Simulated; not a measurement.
## Run report: BAsF, single-point calculation (part 1 of 3)

- system: BAsF (slab, 3 atoms in the cell)
- method: DFT PBE+D3(BJ), scalar-relativistic, plane waves, PAW, spin-polarised

Figures and captions count atoms from 1; the log counts them from 0 in places.

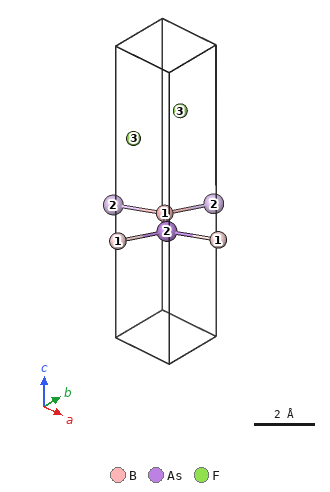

*The input geometry (ball-and-stick view of the cell of the calculation, with the vacuum cut short, seen slightly off an axis; neighbours outside the cell are drawn fainter; atoms are numbered from 1 in the order of the input).*

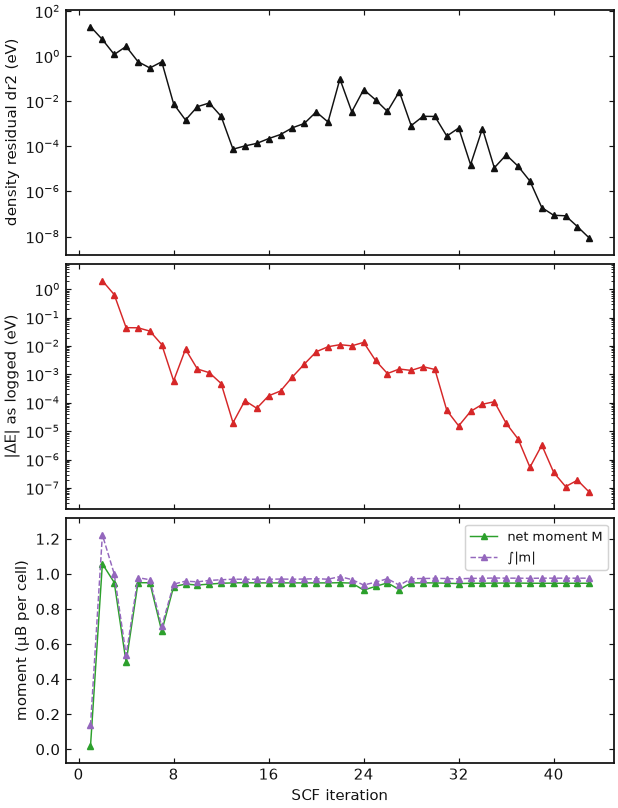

*Convergence of the self-consistent field: density residual dr2, size of the energy change and magnetic moment against the SCF iteration.*

The residual falls unevenly and jumps up by a factor of two or more 10 times on the way down. The net moment goes from 0.0 to 0.9 μB per cell.

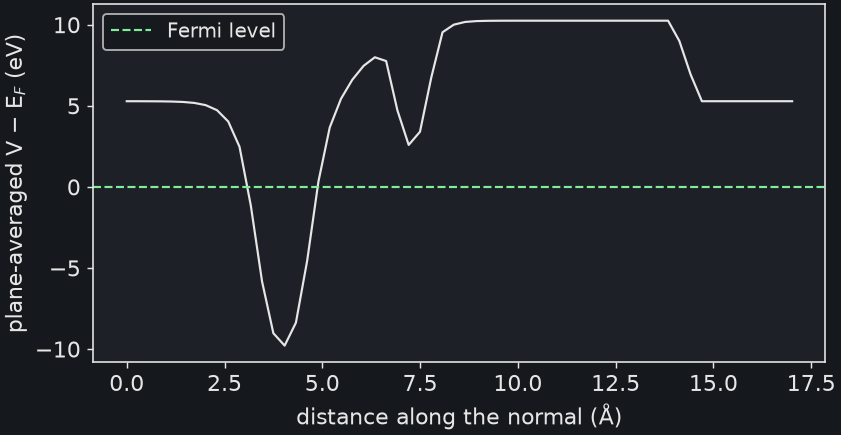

*Plane average of the electrostatic potential energy of an electron across the cell, from the Fermi level.*

The vacuum level lies 10.26 eV above the Fermi level on the upper side and 5.30 eV on the lower.

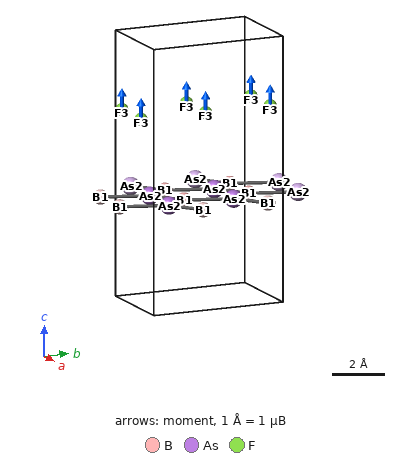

*Magnetic moments of the sites as blue arrows (ball-and-stick view of the 2 × 2 repeat of the cell, with the vacuum cut short, seen slightly off an axis; neighbours outside the cell are drawn fainter; atoms are numbered from 1 in the order of the input); small moments hardly show. The run is collinear, so the axis drawn is arbitrary.*

Site moments: F3 (0.83 μB). They are counted near the atoms and needn't add up to the moment of the cell.

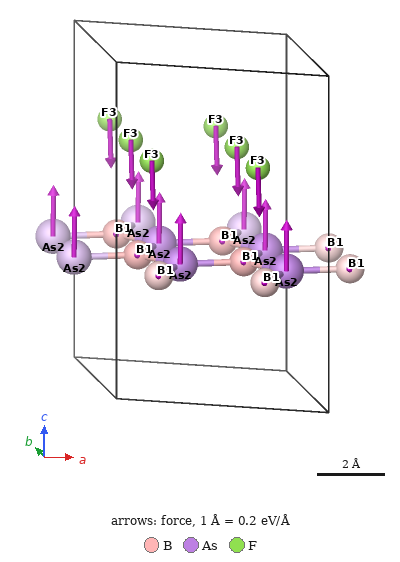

*Forces on the atoms as pink arrows (ball-and-stick view of the 2 × 2 repeat of the cell, with the vacuum cut short, seen slightly off an axis; neighbours outside the cell are drawn fainter; atoms are numbered from 1 in the order of the input).*

The largest act on As2 (0.31 eV/Å); F3 (0.30 eV/Å). The geometry is not a stationary point of this energy.

The input that produced these results follows, with the program's output.

The input:
```yaml
crystal:
  lattice:
    - [3.3752582031, 0.0, 0.0]
    - [-1.6876291016, 2.9230593482, 0.0]
    - [0.0, 0.0, 17.3]
  atoms:
    - { symbol: B, position: [0.3333333333, 0.6666666667, 0.2312138728] }
    - { symbol: As, position: [0.6666666667, 0.3333333333, 0.2312138728] }
    - { symbol: F, position: [0.3333333333, 1.0, 0.4219653179], spin: 1.0 }
basis:
  ecutwfc: 420
kpoints:
  mp_grid: { grid: [9, 9, 1] }
hamiltonian:
  xc: pbe
  dispersion: d3bj
scf:
  occupations: { method: gaussian, width: 0.05 }
output:
  forces: true
  eigenvalues: true
  populations: true
magnetization:
  spin_polarized: true
efield:
  axis: 3
  dipole_correction: true
  ramp_width: 0.04
```

Command:
```bash
dft run input.yaml --threads 1 --pin off --max-ram 3072MiB --backend cpu --events-out ev --progress --plain --runs-dir out
```

Output:
```
Engine: dft, x86_64-unknown-linux-gnu
Pseudopotentials: kind: paw
Pseudopotential: B, paw, valence charge 3, recommended cutoff 420 eV (normal), B.paw
Pseudopotential: As, paw, valence charge 15, recommended cutoff 420 eV (normal), As.paw
Pseudopotential: F, paw, valence charge 7, recommended cutoff 420 eV (normal), F.paw
Functional definition: PBE
  parameter kappa = 0.804
  parameter beta = 0.06672455060314922
  exchange = pbe_x(kappa = kappa, mu = beta*pi^2/3)
  correlation = pbe_c(beta = beta)
Crystal: 3 atoms, lattice volume = 170.683 Å³
Basis set: ecut = 420 eV, 3393 PW (Γ), exchange–correlation on 48×48×240 points (8 copies of the dense FFT grid, shifted against one another)
Bands: 17, of which v1, the nominal top of the filled ones, is band 13 counted from 1 (12 counted from 0)
Symmetry: 1 space group operations
k-points: 41 of 81 (time reversal used)
Non-local potential: B, projectors of the file, l = 0: 2, l = 1: 2, l = 2: 1
Non-local potential: As, projectors of the file, l = 0: 2, l = 1: 2, l = 2: 3, l = 3: 1
Non-local potential: F, projectors of the file, l = 0: 2, l = 1: 2, l = 2: 1
PAW form: soft (Blöchl's): semilocal exchange-correlation on the pseudo side does not see the compensation charge
PAW one-centre angular grid: B, 110 points (default); XC on 64 Gauss nodes
PAW one-centre angular grid: As, 590 points (default); XC on 64 Gauss nodes
PAW one-centre angular grid: F, 110 points (default); XC on 64 Gauss nodes
Starting moments: Σ|m| = 1 μB on 1 of 3 sites
Initial wavefunctions: pseudopotential atomic-orbital guess
Functional: x = pbe(κ = 0.804, μ = 0.2195149727645171), c = pbe(β = 0.06672455060314922)
```

The PBE+D3(BJ) single point behind this (3 atoms in its input) needed 79 s of wall time on one thread of Intel Xeon 6975P-C (Granite Rapids), with a peak memory of 0.56 GiB. The host was shared, so the time is rough. The program was a development build.
